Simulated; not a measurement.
# HfGeW4: one candidate of a structure search

The task: take a trial cell of HfGeW4 to zero force and stress.

Program: an electronic-structure code. Level of theory: DFT PBE, scalar-relativistic, plane waves, PAW. These are calculated values, not measurements.

2 further runs of the same task are left out: 1 that didn't finish, 1 set aside as unsound or not needed.

## (1) The starting structure

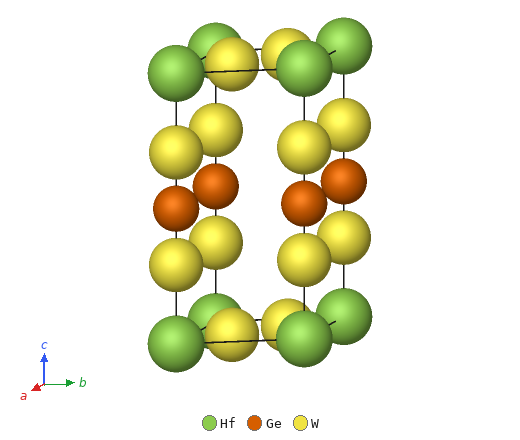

Start, viewed slightly off an axis; hafnium green, germanium orange, tungsten yellow. Atoms on the faces are drawn again on the opposite ones.

As a file:

```
CELL_PARAMETERS angstrom
4.03180 0.00000 0.00000
-2.01590 3.49164 0.00000
0.00000 0.00000 8.45253
ATOMIC_POSITIONS crystal
Hf 0.00000 0.00000 0.00000
Ge 0.00000 0.00000 0.50000
W 0.33333 0.66667 0.00000
W 0.66667 0.33333 0.00000
W 0.00000 0.00000 0.70810
W 0.00000 0.00000 0.29190
```

A structure generator made this guess: random cell by space group and Wyckoff sites (P6/mmm, No. 191). Lengths come from tabulated atomic sizes and are only a guess.

## (2) A first look at the guess

input.yaml reads:

```yaml
crystal:
  lattice:
    - [4.03179885, 0.0, 0.0]
    - [-2.01589942, 3.49164022, 0.0]
    - [0.0, 0.0, 8.45253467]
  atoms:
    - { symbol: Hf, position: [0.0, 0.0, 0.0] }
    - { symbol: Ge, position: [0.0, 0.0, 0.5] }
    - { symbol: W, position: [0.33333333, 0.66666667, 0.0] }
    - { symbol: W, position: [0.66666667, 0.33333333, 0.0] }
    - { symbol: W, position: [0.0, 0.0, 0.70809922] }
    - { symbol: W, position: [0.0, 0.0, 0.29190078] }
basis:
  ecutwfc: 420
kpoints:
  mp_grid: { grid: [6, 6, 2] }
hamiltonian:
  xc: pbe
scf:
  occupations: { method: gaussian, width: 0.1 }
  lower_state_search: "off"
output:
  forces: true
  stress: true
  eigenvalues: true
```

Run with:

```console
dft run input.yaml --threads 1 --pin off --max-ram 2560MiB --backend cpu --events-out ev --progress --plain --runs-dir out
```

Standard output, cut to the lines that bear on the results:

```text
[...]
SCF converged after 10 iterations
Free energy (F): -61518.749952 eV
[...]
E sigma→0 (E₀):  -61518.735491 eV
Entropy (-TS):   -0.028923 eV (-4.820 meV/atom)
Fermi energy:    16.367589 eV
[...]
--- Forces (eV/Å), atoms counted from 1 ---
  atom   1  Hf    -0.00000000     0.00000000     0.00000000
  atom   2  Ge    -0.00000000     0.00000000     0.00000000
  atom   3  W      0.00000000    -0.00000000     0.00000000
  atom   4  W     -0.00000000     0.00000000     0.00000000
  atom   5  W      0.00000000     0.00000000    34.51968185
  atom   6  W     -0.00000000    -0.00000000   -34.51968185
[...]
--- Stress (GPa, compression-positive) ---
       61.205912       0.000000      -0.000000
        0.000000      61.205912       0.000000
       -0.000000       0.000000     171.517535
  P = ⅓ Tr σ = 97.9765 GPa (979.765 kbar)
--- Band table (eV; the first three rows and the last of 14) ---
[...]
```

Wall time 13 s (1 thread of Intel Xeon at 2.50GHz (Skylake/Cascade Lake), shared host); peak memory 0.46 GiB.

Read-out: pressure 98.0 GPa, largest force 34.52 eV/Å, gap on this mesh none (metal). A cheap, loose relaxation comes first.

[end of part 1 of 3]
